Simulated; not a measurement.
System: CrBrCl (slab), 3 atoms in the cell, 1H type.

```cif
data_structure
_symmetry_space_group_name_H-M 'P 1'
_symmetry_Int_Tables_number 1
_cell_length_a 3.5473
_cell_length_b 3.5473
_cell_length_c 32.0000
_cell_angle_alpha 90.000
_cell_angle_beta 90.000
_cell_angle_gamma 120.000
_cell_volume 348.73
loop_
_atom_site_label
_atom_site_type_symbol
_atom_site_fract_x
_atom_site_fract_y
_atom_site_fract_z
_atom_site_occupancy
Cr1 Cr 0.00000 0.00000 0.50203 1
Cl1 Cl 0.33333 0.66667 0.54894 1
Br1 Br 0.33333 0.66667 0.44903 1
```

Computed with an electronic-structure code: DFT r2SCAN, scalar-relativistic, plane waves, PAW, spin-polarised, 15×15×1 k mesh, Gaussian smearing of 0.1 eV.

What does the potential across the slab give for the work function?

The work function is 5.55 eV at the right face and 5.25 eV at the left. The vacuum levels differ by 0.30 eV, so the slab carries a dipole along its normal. The outermost atoms are 3.2 Å apart, which leaves 28.8 Å of vacuum in a cell 32.0 Å high.

The run may have settled in a state above the lowest, so this need not be the ground state. The atoms aren't at rest in this cell (largest force 0.9 eV/Å), so the relaxed material can differ.

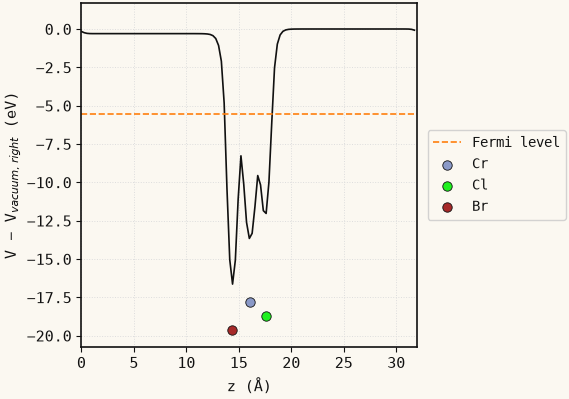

Plane-averaged electrostatic potential energy of an electron across the slab; circles at the bottom mark the heights of the atoms.

Cost: the r2SCAN single point behind this (3 atoms in its input) took 4.9 min (wall time) on 2 threads (processor not recorded). The command was `dft run input.yaml --threads 2 --pin off --max-ram 6144MiB --backend cpu --events-out ev --progress --plain --runs-dir out`. The program was a development build.
